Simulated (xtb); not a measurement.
**Run report: Al$_{3}$BH$_{5}$ClO (charge +1), energy and gradient calculation**

- system: Al$_{3}$BH$_{5}$ClO, charge +1, multiplicity 2
- method: GFN-FF (xtb 6.7.1)

The geometry was optimised with GFN2-xTB.

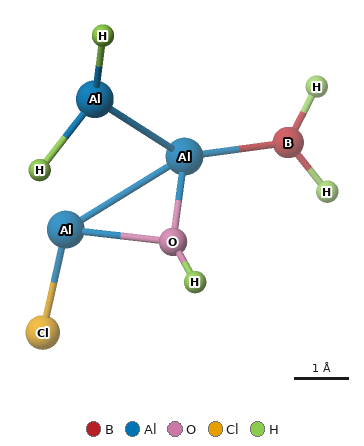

**Figure 1.** The structure as given in the input (ball-and-stick view, seen at a tilt). Sticks mark near contacts. Bond lengths as drawn: Al–Al 2.56 to 2.61 Å, Al–B 2.10 Å, Al–Cl 2.06 Å, Al–H 1.65 to 1.72 Å, Al–O 1.77 to 2.15 Å, B–H 1.18 to 1.19 Å and H–O 0.96 Å.

## Input file (mol.xyz)
```
11

B     -1.897420    -0.471850     1.821730
Al    -0.673050    -0.138880     0.144010
Al     0.420190    -1.382000    -1.812890
Al     0.625740     1.552990    -1.358510
O      0.851160     0.650630     0.582010
Cl     1.328300     3.460420    -0.998500
H     -1.688620     0.069310     2.856270
H     -2.700600    -1.335000     1.898050
H      1.675590    -0.292770    -2.236660
H      0.617730    -2.985790    -2.136970
H      1.506380     0.816140     1.261980
```

## File .CHRG
```
1
```

## File .UHF
```
1
```

Hardware: 1 thread of Arm Neoverse N1, 54 GiB of memory available, shared host.

Launched with:
```bash
xtb mol.xyz --grad --dipole --json --gfnff > mol.out 2> xtb.err
```

## Log
```
* xtb version 6.7.1
   ID    Z sym.   atoms
    1    5 B      1
    2   13 Al     2-4
    3    8 O      5
    4   17 Cl     6
    5    1 H      7-11

           -------------------------------------------------
          |                Calculation Setup                |
           -------------------------------------------------

          program call               : xtb mol.xyz --grad --dipole --json --gfnff
          coordinate file            : mol.xyz
          omp threads                :                     1

molecular fragmentation (1/2 indicates fragments):
11111211121
# atoms in fragment 1/2:     9     2
 fragment masses (1/2) :      111.79       36.46
CMA distance (Bohr)    :   6.675
constraining FC (au)   :  0.0500
          charge from .CHRG file: 1

          ==================== Thresholds ====================
          CN  :   150.00000
          rep :   500.00000
          disp:  2500.00000
          HB1 :   250.00000
          HB2 :   450.00000

          Pauling EN used:
          Z : 1  EN :  2.20
          Z : 5  EN :  2.04
          Z : 8  EN :  3.44
          Z :13  EN :  1.61
          Z :17  EN :  3.16
          electric field strengths (au): 0.000

           -------------------------------------------------
          |           Force Field Initialization            |
           -------------------------------------------------

          distances ...
          ----------------------------------------
          generating topology and atomic info file ...
          pair mat ...
          computing topology distances matrix with Floyd-Warshall algo ...
          making topology EEQ charges ...
          #fragments for EEQ constrain: 1
          ----------------------------------------
          generating topology and atomic info file ...
          pair mat ...
          computing topology distances matrix with Floyd-Warshall algo ...
          making topology EEQ charges ...
          #fragments for EEQ constrain: 1
          rings ...
          # BATM   63
          # H in HB   5

  atom   neighbors  erfCN metchar sp-hybrid imet pi  qest     coordinates
    1  B       3    2.72   0.03         2    0    0  -0.034   -3.585604   -0.891667    3.442571
    2  Al      4    3.39   0.11         3    1    0   0.222   -1.271880   -0.262445    0.272139
    3  Al      4    3.04   0.41         3    1    0   0.126    0.794044   -2.611602   -3.425866
    4  Al      4    3.03   0.48         3    1    0   0.235    1.182477    2.934726   -2.567212
    5  O       3    2.63   0.00         3    0    0  -0.320    1.608459    1.229513    1.099840
    6  Cl      1    0.98   0.00         0    0    0   0.058    2.510123    6.539246   -1.886892
    7  H       1    0.95   0.01         0    0    0   0.133   -3.191029    0.130977    5.397568
    8  H       1    0.96   0.01         0    0    0   0.133   -5.103394   -2.522784    3.586795
    9  H       1    0.89   0.04         0    0    0   0.097    3.166406   -0.553255   -4.226675
   10  H       1    0.92   0.02         0    0    0   0.097    1.167341   -5.642325   -4.038288
   11  H       1    0.97   0.00         0    0    0   0.253    2.846646    1.542281    2.384797

          #atoms :   11
          #bonds :   12
          #angl  :   21
          #tors  :   39
          #nmol  :   1
          #optfrag :   1
           -------------------------------------------------
          |                   G F N - F F                   |
          |          A general generic force-field          |
          |                  Version 1.0.3                  |
           -------------------------------------------------
          Number of HB bonds (bound hydrogen)     4
          Number of HB bonds (unbound hydrogen)   1
          Number of XB bonds                      0

 E+G (total)                   0 d,  0 h,  0 min,  0.000 sec
 distance/D3 list               ...        0 min,  0.000 sec (  0.907%)
 non bonded repulsion           ...        0 min,  0.000 sec (  6.572%)
 dCN                            ...        0 min,  0.000 sec (  8.676%)
 EEQ energy and q               ...        0 min,  0.000 sec ( 10.851%)
 D3                             ...        0 min,  0.000 sec ( 10.906%)
 EEQ gradient                   ...        0 min,  0.000 sec (  2.073%)
 bonds                          ...        0 min,  0.000 sec (  8.123%)
 bend and torsion               ...        0 min,  0.000 sec ( 21.259%)
 bonded ATM                     ...        0 min,  0.000 sec (  4.307%)
 HB/XB (incl list setup)        ...        0 min,  0.000 sec ( 19.586%)

         :::::::::::::::::::::::::::::::::::::::::::::::::::::
         ::                     SUMMARY                     ::
         :::::::::::::::::::::::::::::::::::::::::::::::::::::
         :: total energy               0.589109102521 Eh    ::
         :: gradient norm              0.129937748225 Eh/a0 ::
         ::.................................................::
         :: bond energy               -0.734964402461 Eh    ::
         :: angle energy               0.006866378724 Eh    ::
         :: torsion energy             0.001509226825 Eh    ::
         :: repulsion energy           0.044376370678 Eh    ::
         :: electrostat energy         1.276644725359 Eh    ::
         :: dispersion energy         -0.005306151704 Eh    ::
         :: HB energy                 -0.000000008454 Eh    ::
         :: XB energy                  0.000000000000 Eh    ::
         :: bonded atm energy         -0.000017036447 Eh    ::
         :: external energy            0.000000000000 Eh    ::
         :: add. restraining           0.000000000000 Eh    ::
         :: total charge               1.000000000000 e     ::
         :::::::::::::::::::::::::::::::::::::::::::::::::::::

           -------------------------------------------------
          |                Property Printout                |
           -------------------------------------------------

molecular dipole:
                 x           y           z       tot (Debye)
 q only:       -0.222      -0.397      -0.593       1.899

           -------------------------------------------------
          | TOTAL ENERGY                0.589109102521 Eh   |
          | GRADIENT NORM               0.129937748225 Eh/α |
           -------------------------------------------------
########################################################################
[WARNING] Runtime exception occurred
-1- gfnff_setup: Could not read topology file.
########################################################################

------------------------------------------------------------------------
------------------------------------------------------------------------
 total:
 *  cpu-time:     0 d,  0 h,  0 min,  0.004 sec
 * ratio c/w:     1.000 speedup
 SCF:
 *  cpu-time:     0 d,  0 h,  0 min,  0.001 sec
 * ratio c/w:     0.998 speedup
```

## Key numbers

```json
{"quantity": "outcome", "value": "converged"}
{"quantity": "total energy", "value": "0.589109 hartree"}
{"quantity": "dispersion energy", "value": "−0.005306 hartree"}
{"quantity": "largest force", "value": "4.568 eV/Å"}
{"quantity": "peak memory", "value": "0.074 GiB"}
```

## Notes

Settings chosen away from the usual ones: method = gfn-ff; task = gradient; x = {}; geo = {"prev": 1}; partner = cation.
